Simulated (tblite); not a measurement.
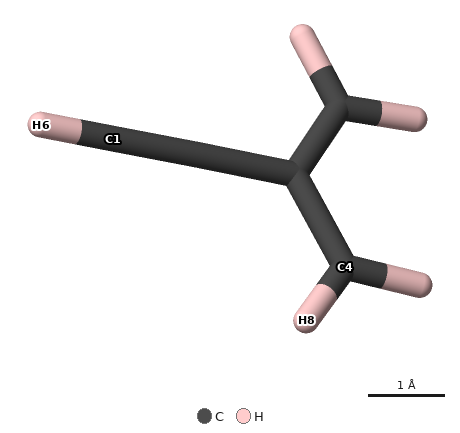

Starting structure of C5H5 (multiplicity 2). Style: stick. Shown at a tilt.

These are results of tblite 0.8.0, GFN2-xTB geometry optimisation, gas phase, not measurements.

```xyz
10

C     2.2431   -0.5506    0.5443
C     1.0980   -0.2499    0.2605
C    -0.2302    0.0884   -0.0526
C    -1.1439   -0.9503   -0.4468
C    -0.6342    1.3688    0.0050
H     3.2329   -0.8085    0.7862
H    -2.1719   -0.7376   -0.6984
H    -0.7917   -1.9800   -0.4690
H    -1.6429    1.6651   -0.2433
H     0.0496    2.1592    0.2915
```

**Predict the outcome.**

The largest move after the best rigid fit is that of C3, 0.039 Å. Largest moves by element: C 0.039 Å, H 0.036 Å. Near-neighbour distances that change, for instance: C3–C4 1.438 → 1.381 Å, C3–C5 1.344 → 1.381 Å, C2–C3 1.406 → 1.427 Å, C1–C2 1.217 → 1.199 Å. Among the angles between lasting bonds that change: C4–C3–C5 120.6° → 123.5°, C3–C4–H8 118.9° → 121.4°. After 19 geometry steps the energy has fallen by 11.4 kJ/mol. Cost: 0.05 s on 1 thread of Arm Neoverse V2, with other jobs on the host.

The structure at the end:

```xyz
10

C     2.2212   -0.5533    0.5386
C     1.0888   -0.2703    0.2637
C    -0.2585    0.0648   -0.0650
C    -1.1146   -0.9540   -0.4331
C    -0.6370    1.3910    0.0016
H     3.2129   -0.7966    0.7799
H    -2.1375   -0.7426   -0.6886
H    -0.7837   -1.9755   -0.4736
H    -1.6429    1.6860   -0.2382
H     0.0602    2.1550    0.2922
```
